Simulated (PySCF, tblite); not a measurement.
# C3H4N2: changes of charge, part 2 of 4

tblite 0.8.0 and PySCF 2.14.0. Atoms count from 0. The steps go on from the part before.

## (8) Geometry optimisation with GFN2-xTB

This step treats C₃H₄N₂+ (doublet), labelled `CC(=[NH+])C#N` (the label fixes atoms and charge, not where charge and spin sit).

What the job is given:

```
{"job": {"kind": "relax", "xc": "GFN2-xTB", "basis": "xTB"}, "charge": 1, "multiplicity": 2}
C     -1.156700    -0.017200     0.125400
C      0.287900    -0.224000    -0.038600
N      0.830300    -1.402000     0.044300
C      1.105800     0.975500    -0.248400
N      1.768500     1.891500    -0.387000
H     -1.391700     0.650800     0.975700
H     -1.580200     0.481900    -0.779800
H     -1.652800    -0.970800     0.289000
H      1.838200    -1.363600    -0.080400
```

The program printed:

```text
step      E/eV     max force
  0    -372.32365    4.445
  1    -372.48308    3.692
  2    -372.58212    1.141
  3    -372.61909    1.413
  4    -372.63333    2.176
  5    -372.66983    0.350
  6    -372.67670    0.315
  7    -372.68850    0.367
  8    -372.69290    0.227
  9    -372.69652    0.157
 10    -372.69901    0.197
 11    -372.70143    0.203
 12    -372.70399    0.169
 13    -372.70762    0.202
 14    -372.71228    0.191
 15    -372.71683    0.169
 16    -372.71948    0.148
 17    -372.72071    0.119
 18    -372.72159    0.107
 19    -372.72235    0.077
 20    -372.72285    0.079
 21    -372.72312    0.058
 22    -372.72323    0.032
 23    -372.72330    0.029
 24    -372.72337    0.030
 25    -372.72345    0.037
 26    -372.72353    0.035
 27    -372.72358    0.029
 28    -372.72363    0.018
 29    -372.72367    0.027
 30    -372.72371    0.034
 31    -372.72373    0.016
 32    -372.72374    0.008
```

Relaxation path:

```csv
step,energy from step 0 (eV),largest force (eV/Å)
0,0.0000,4.4453
1,-0.1594,3.6919
2,-0.2585,1.1406
3,-0.2954,1.4129
4,-0.3097,2.1762
5,-0.3462,0.3502
6,-0.3530,0.3147
7,-0.3648,0.3665
8,-0.3693,0.2274
9,-0.3729,0.1566
10,-0.3754,0.1975
11,-0.3778,0.2026
12,-0.3803,0.1690
13,-0.3840,0.2016
14,-0.3886,0.1909
15,-0.3932,0.1691
16,-0.3958,0.1484
17,-0.3971,0.1186
18,-0.3979,0.1071
19,-0.3987,0.0772
20,-0.3992,0.0786
21,-0.3995,0.0581
22,-0.3996,0.0321
23,-0.3997,0.0292
24,-0.3997,0.0304
25,-0.3998,0.0370
26,-0.3999,0.0354
27,-0.3999,0.0291
28,-0.4000,0.0178
29,-0.4000,0.0271
30,-0.4001,0.0344
31,-0.4001,0.0157
32,-0.4001,0.0085
```

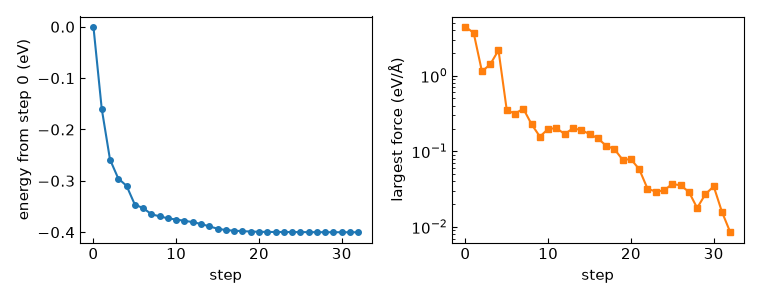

Energy and largest force along the relaxation.

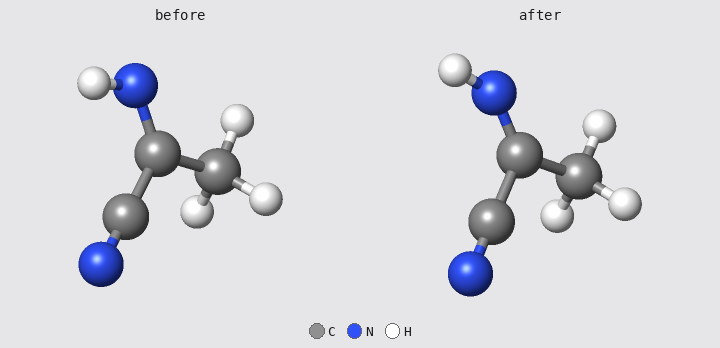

Before and after, at one scale.

Distances of close pairs at the start and the end, largest changes first:

| bond | before (Å) | after (Å) | change (Å) |
| --- | --- | --- | --- |
| C1–N2 | 1.300 | 1.229 | -0.070 |
| C0–H6 | 1.117 | 1.094 | -0.023 |
| C0–H5 | 1.107 | 1.094 | -0.013 |
| N2–H8 | 1.016 | 1.009 | -0.007 |
| C0–C1 | 1.469 | 1.475 | +0.006 |
| C3–N4 | 1.139 | 1.134 | -0.005 |
| C0–H7 | 1.087 | 1.092 | +0.004 |
| C1–C3 | 1.467 | 1.466 | -0.001 |

The final coordinates are the input of the step that follows.

## (9) Vibrational analysis with GFN2-xTB

What the job is given:

```
{"job": {"kind": "ir", "xc": "GFN2-xTB", "basis": "xTB"}, "charge": 1, "multiplicity": 2}
C     -1.136309     0.008523     0.117452
C      0.308710    -0.251995    -0.020213
N      0.908848    -1.323813     0.020361
C      1.034481     1.004588    -0.228034
N      1.581523     1.985175    -0.387510
H     -1.323713     0.684862     0.956216
H     -1.520447     0.505109    -0.778030
H     -1.663180    -0.934563     0.274818
H      1.859239    -1.655731    -0.054772
```

The program printed:

```text
mode    cm-1     km/mol
  1      90.2      4.50
  2     178.5      5.15
  3     269.3      2.31
  4     364.1     21.39
  5     471.7      5.57
  6     530.8     12.35
  7     644.1    150.82
  8     712.3    234.14
  9     769.1      3.73
 10     955.0      8.29
 11     967.0      5.78
 12    1099.8     64.62
 13    1323.4     63.15
 14    1323.7     96.39
 15    1374.8     21.00
 16    1773.0     45.48
 17    2399.8     62.41
 18    2975.1     26.23
 19    2995.0     80.83
 20    3005.1     38.28
 21    3404.2    297.47
ZPE 165.240  H(298)-E 183.234  G(298)-E 88.231 kJ/mol  S 318.64 J/(mol K)
```

Which atoms move in the most intense modes:

| cm⁻¹ | km/mol | atoms |
| --- | --- | --- |
| 644 | 150.8 | H8 79 %, N2 14 % |
| 712 | 234.1 | H8 65 %, N2 24 % |
| 1100 | 64.6 | C1 50 %, C0 21 %, H7 18 % |
| 1323 | 63.1 | H7 47 %, H6 26 %, H5 19 % |
| 1324 | 96.4 | H5 37 %, H6 30 %, H7 19 %, C0 13 % |
| 2400 | 62.4 | C3 58 %, N4 42 % |
| 2995 | 80.8 | H6 41 %, H5 40 %, H7 16 % |
| 3404 | 297.5 | H8 92 % |

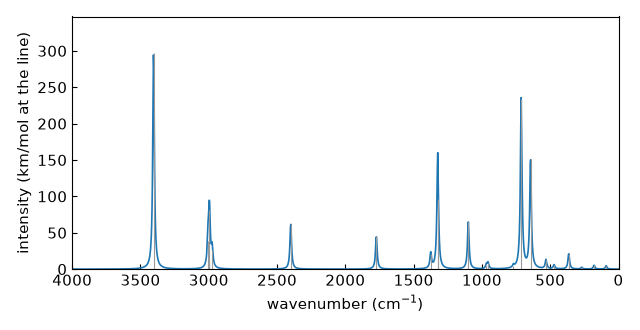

The infrared spectrum from these modes, unscaled. Lines are broadened to a width of 14 cm⁻¹ (Lorentzian).

## (10) Geometry optimisation at PBE0-D3(BJ)/def2-SVP

This step treats C3H4N2+ (doublet), labelled `CC(=[NH+])C#N` (the label fixes atoms and charge, not where charge and spin sit).

Settings changed since step 9:

```diff
@@ -1,2 +1,2 @@
-{"job": {"kind": "ir", "xc": "GFN2-xTB", "basis": "xTB"}, "charge": 1, "multiplicity": 2}
+{"job": {"xc": "PBE0", "basis": "def2-SVP", "d3": "d3bj", "grid": 1, "kind": "geom"}, "charge": 1, "multiplicity": 2}
 C     -1.136309     0.008523     0.117452
```

The program printed:

```text
step   0  E = -225.37742608  max force = 0.073042
step   1  E = -225.38479583  max force = 0.021088
step   2  E = -225.38686993  max force = 0.006527
step   3  E = -225.38692997  max force = 0.002625
step   4  E = -225.38694504  max force = 0.000272
step   5  E = -225.38694610  max force = 0.000368
optimisation converged
```

Run time: 37 s. Hardware: 1 thread of Intel Xeon Platinum 8375C at 2.90GHz, shared host.

Along the way:

| step | energy from step 0 (eV) | largest force component (eV/Å) |
| --- | --- | --- |
| 0 | 0.0000 | 3.7560 |
| 1 | -0.2005 | 1.0844 |
| 2 | -0.2570 | 0.3356 |
| 3 | -0.2586 | 0.1350 |
| 4 | -0.2590 | 0.0140 |
| 5 | -0.2591 | 0.0189 |

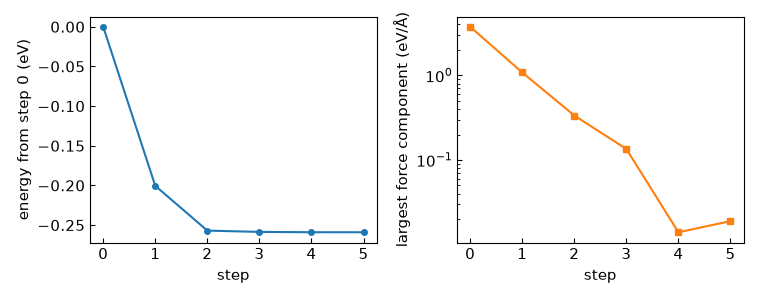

Energy and force, step by step.

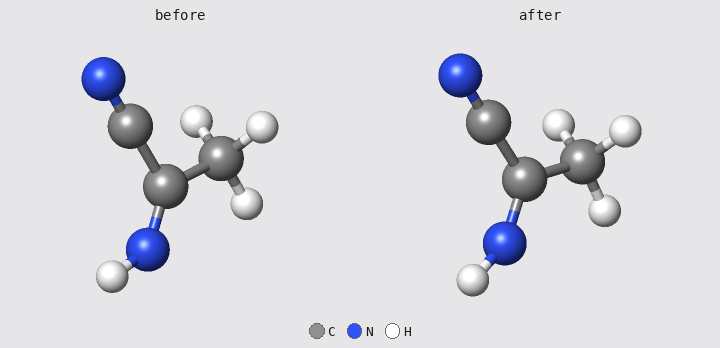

The geometry before (left) and after (right).

Distances of close pairs at the start and the end, largest changes first:

| bond | before (Å) | after (Å) | change (Å) |
| --- | --- | --- | --- |
| C1–N2 | 1.229 | 1.259 | +0.030 |
| C1–C3 | 1.466 | 1.440 | -0.026 |
| C3–N4 | 1.134 | 1.159 | +0.025 |
| N2–H8 | 1.009 | 1.026 | +0.017 |
| C0–C1 | 1.475 | 1.490 | +0.015 |
| C0–H5 | 1.094 | 1.104 | +0.010 |
| C0–H6 | 1.094 | 1.104 | +0.010 |
| C0–H7 | 1.092 | 1.096 | +0.005 |

The end geometry stands in the next job.

```
                         at the end point                value
  point group (found at 0.08 Å tolerance)                   Cs
rotational constants (GHz, main isotopes)  9.848, 4.190, 2.995
                                     ⟨S²⟩                0.763
```

## (11) Harmonic vibrations (C₃H₄N₂+ (doublet), CC(=[NH+])C#N): PBE0-D3(BJ)/def2-SVP

What the job is given:

```
{"job": {"xc": "PBE0", "basis": "def2-SVP", "d3": "d3bj", "grid": 2, "kind": "hessian"}, "charge": 1, "multiplicity": 2}
C     -1.174311    -0.054845     0.128823
C      0.305110    -0.115640    -0.033137
N      0.948930    -1.196478     0.011471
C      1.066356     1.086263    -0.253468
N      1.655906     2.069029    -0.425580
H     -1.390676     0.607985     0.984668
H     -1.591835     0.420830    -0.775549
H     -1.608449    -1.049460     0.284431
H      1.828935    -1.722964    -0.033232
```

The program printed:

```text
coarse grid: 7864 points
cycle   1  E = -225.2531106008  dE =  9.990e-01  |g| = 4.193e-01  |ddm| = 2.374e+00
cycle   2  E = -223.9789281798  dE =  1.274e+00  |g| = 1.465e+00  |ddm| = 1.642e+00
cycle   3  E = -225.3348031038  dE = -1.356e+00  |g| = 2.134e-01  |ddm| = 1.393e+00
cycle   4  E = -225.3567746802  dE = -2.197e-02  |g| = 8.695e-02  |ddm| = 2.194e-01
cycle   5  E = -225.3594105441  dE = -2.636e-03  |g| = 5.668e-02  |ddm| = 9.460e-02
cycle   6  E = -225.3609970731  dE = -1.587e-03  |g| = 1.409e-02  |ddm| = 5.869e-02
cycle   7  E = -225.3611374798  dE = -1.404e-04  |g| = 5.817e-03  |ddm| = 1.670e-02
cycle   8  E = -225.3611814248  dE = -4.395e-05  |g| = 2.480e-03  |ddm| = 1.136e-02
cycle   9  E = -225.3611958339  dE = -1.441e-05  |g| = 1.411e-03  |ddm| = 6.430e-03
cycle  10  E = -225.3612024556  dE = -6.622e-06  |g| = 6.921e-04  |ddm| = 5.291e-03
final grid: 77096 points
cycle  11  E = -225.3869547499  dE = -1.692e-05  |g| = 3.485e-03  |ddm| = 1.336e-02
cycle  12  E = -225.3869560808  dE = -1.331e-06  |g| = 3.319e-03  |ddm| = 6.752e-03
cycle  13  E = -225.3869616447  dE = -5.564e-06  |g| = 5.451e-04  |ddm| = 3.193e-03
cycle  14  E = -225.3869618324  dE = -1.877e-07  |g| = 3.691e-04  |ddm| = 6.684e-04
cycle  15  E = -225.3869619661  dE = -1.338e-07  |g| = 2.312e-04  |ddm| = 4.947e-04
cycle  16  E = -225.3869621281  dE = -1.619e-07  |g| = 1.130e-04  |ddm| = 8.327e-04
cycle  17  E = -225.3869621606  dE = -3.253e-08  |g| = 9.012e-05  |ddm| = 4.244e-04
cycle  18  E = -225.3869621693  dE = -8.739e-09  |g| = 1.217e-05  |ddm| = 2.095e-04
cycle  19  E = -225.3869621697  dE = -3.925e-10  |g| = 4.247e-06  |ddm| = 5.105e-05
cycle  20  E = -225.3869621698  dE = -5.679e-11  |g| = 2.006e-06  |ddm| = 1.418e-05
converged SCF energy = -225.3869621698

mode    cm-1
  1     145.7
  2     172.2
  3     258.4
  4     351.2
  5     424.2
  6     521.1
  7     587.3
  8     691.8
  9     789.6
 10     996.8
 11    1001.7
 12    1215.0
 13    1323.7
 14    1409.2
 15    1415.6
 16    1695.2
 17    2394.4
 18    3049.7
 19    3144.3
 20    3220.1
 21    3543.7
ZPE 169.575  H(298)-E 187.545  G(298)-E 92.675 kJ/mol  S 318.19 J/(mol K)
```

It took 3.8 min on 1 thread of Intel Xeon Platinum 8375C at 2.90GHz, shared host; peak memory 1.5 GiB.

Zero-point energy 169.57 kJ/mol (xTB gave 165.24).

## (12) Single point (C₃H₄N₂): B3LYP-D3(BJ)/ma-def2-TZVP

Geometry: PBE0-D3(BJ)/def2-SVP, that of another charge or spin state.

Settings changed since step 11:

```diff
@@ -1,2 +1,2 @@
-{"job": {"xc": "PBE0", "basis": "def2-SVP", "d3": "d3bj", "grid": 2, "kind": "hessian"}, "charge": 1, "multiplicity": 2}
+{"job": {"kind": "sp", "xc": "B3LYP", "basis": "ma-def2-TZVP", "d3": "d3bj", "grid": 2}, "charge": 0, "multiplicity": 1}
 C     -1.174311    -0.054845     0.128823
```

The program printed:

```text
coarse grid: 7864 points
cycle   1  E = -226.1960040134  dE =  6.164e-01  |g| = 5.784e-01  |ddm| = 2.511e+00
cycle   2  E = -225.9493376149  dE =  2.467e-01  |g| = 1.230e+00  |ddm| = 3.358e+00
cycle   3  E = -226.2642440520  dE = -3.149e-01  |g| = 1.790e-01  |ddm| = 2.002e+00
cycle   4  E = -226.2703446991  dE = -6.101e-03  |g| = 7.656e-02  |ddm| = 4.993e-01
cycle   5  E = -226.2712578798  dE = -9.132e-04  |g| = 4.334e-02  |ddm| = 1.372e-01
cycle   6  E = -226.2716934749  dE = -4.356e-04  |g| = 4.941e-03  |ddm| = 5.470e-02
cycle   7  E = -226.2716991024  dE = -5.627e-06  |g| = 1.143e-03  |ddm| = 5.989e-03
final grid: 77096 points
cycle   8  E = -226.2652019037  dE = -3.058e-05  |g| = 4.755e-03  |ddm| = 9.693e-02
cycle   9  E = -226.2651993239  dE =  2.580e-06  |g| = 5.787e-03  |ddm| = 2.209e-02
cycle  10  E = -226.2652067716  dE = -7.448e-06  |g| = 1.244e-03  |ddm| = 1.010e-02
cycle  11  E = -226.2652070515  dE = -2.799e-07  |g| = 4.641e-04  |ddm| = 1.345e-03
cycle  12  E = -226.2652070987  dE = -4.721e-08  |g| = 8.322e-05  |ddm| = 6.141e-04
cycle  13  E = -226.2652071003  dE = -1.614e-09  |g| = 1.627e-05  |ddm| = 1.277e-04
converged SCF energy = -226.2652071003
```

Run time: 9.3 s. Hardware: 1 thread of Intel Xeon Platinum 8375C at 2.90GHz, shared host.

## (13) Single point (C3H4N2+ (doublet), CC(=[NH+])C#N): B3LYP-D3(BJ)/ma-def2-TZVP

Geometry: PBE0-D3(BJ)/def2-SVP.

Settings changed since step 12:

```diff
@@ -1,2 +1,2 @@
-{"job": {"kind": "sp", "xc": "B3LYP", "basis": "ma-def2-TZVP", "d3": "d3bj", "grid": 2}, "charge": 0, "multiplicity": 1}
+{"job": {"kind": "sp", "xc": "B3LYP", "basis": "ma-def2-TZVP", "d3": "d3bj", "grid": 2}, "charge": 1, "multiplicity": 2}
 C     -1.174311    -0.054845     0.128823
```

The program printed:

```text
final grid: 77096 points
cycle   1  E = -224.9464118187  dE =  8.749e-01  |g| = 1.321e+00  |ddm| = 1.536e+00
cycle   2  E = -217.4628939527  dE =  7.484e+00  |g| = 3.340e+00  |ddm| = 3.245e+00
cycle   3  E = -225.4613933033  dE = -7.998e+00  |g| = 9.647e-01  |ddm| = 2.844e+00
cycle   4  E = -225.8320365165  dE = -3.706e-01  |g| = 4.257e-01  |ddm| = 7.962e-01
cycle   5  E = -225.8845096167  dE = -5.247e-02  |g| = 2.481e-01  |ddm| = 3.448e-01
cycle   6  E = -225.9062817375  dE = -2.177e-02  |g| = 1.304e-01  |ddm| = 1.534e-01
cycle   7  E = -225.9145436341  dE = -8.262e-03  |g| = 3.039e-02  |ddm| = 1.198e-01
cycle   8  E = -225.9150572478  dE = -5.136e-04  |g| = 5.393e-03  |ddm| = 3.370e-02
cycle   9  E = -225.9150986955  dE = -4.145e-05  |g| = 2.500e-03  |ddm| = 1.204e-02
cycle  10  E = -225.9151110464  dE = -1.235e-05  |g| = 1.960e-03  |ddm| = 5.213e-03
cycle  11  E = -225.9151173771  dE = -6.331e-06  |g| = 8.360e-04  |ddm| = 3.620e-03
cycle  12  E = -225.9151198813  dE = -2.504e-06  |g| = 3.786e-04  |ddm| = 2.781e-03
cycle  13  E = -225.9151202805  dE = -3.992e-07  |g| = 2.271e-04  |ddm| = 1.217e-03
cycle  14  E = -225.9151203426  dE = -6.216e-08  |g| = 1.533e-04  |ddm| = 4.620e-04
cycle  15  E = -225.9151203571  dE = -1.452e-08  |g| = 8.474e-05  |ddm| = 1.800e-04
cycle  16  E = -225.9151203621  dE = -4.950e-09  |g| = 3.726e-05  |ddm| = 9.643e-05
converged SCF energy = -225.9151203621
```

It took 27 s on 1 thread of Intel Xeon Platinum 8375C at 2.90GHz, shared host.

## (14) Single point (C₃H₄N₂): B3LYP-D3(BJ)/ma-def2-TZVP in N,N-dimethylformamide

Geometry: PBE0-D3(BJ)/def2-SVP.

What the job is given:

```
{"job": {"kind": "sp", "xc": "B3LYP", "basis": "ma-def2-TZVP", "d3": "d3bj", "grid": 2, "solvent": "N,N-dimethylformamide"}, "charge": 0, "multiplicity": 1}
C     -1.172980    -0.011096     0.130686
C      0.298608    -0.232630    -0.015581
N      0.812865    -1.394418     0.041067
C      1.108274     0.960895    -0.227766
N      1.771729     1.895378    -0.398298
H     -1.380691     0.652536     0.984482
H     -1.580668     0.476077    -0.768778
H     -1.664271    -0.979775     0.284023
H      1.829163    -1.356799    -0.079187
```

The program printed:

```text
final grid: 77096 points
cycle   1  E = -226.3051105245  dE =  1.764e-04  |g| = 9.003e-02  |ddm| = 5.547e-01
cycle   2  E = -226.2965581072  dE =  8.552e-03  |g| = 2.209e-01  |ddm| = 2.023e-01
cycle   3  E = -226.3068385043  dE = -1.028e-02  |g| = 5.562e-03  |ddm| = 1.200e-01
cycle   4  E = -226.3068427956  dE = -4.291e-06  |g| = 3.615e-03  |ddm| = 9.696e-03
cycle   5  E = -226.3068454851  dE = -2.689e-06  |g| = 9.696e-04  |ddm| = 5.175e-03
cycle   6  E = -226.3068456752  dE = -1.901e-07  |g| = 3.111e-04  |ddm| = 1.897e-03
cycle   7  E = -226.3068456982  dE = -2.300e-08  |g| = 3.661e-05  |ddm| = 5.194e-04
cycle   8  E = -226.3068456985  dE = -2.883e-10  |g| = 5.454e-06  |ddm| = 1.210e-04
converged SCF energy = -226.3068456985
```

Wall time 9 s (1 thread of Intel Xeon Platinum 8375C at 2.90GHz, shared host).

(Part 2 of 4 ends here.)
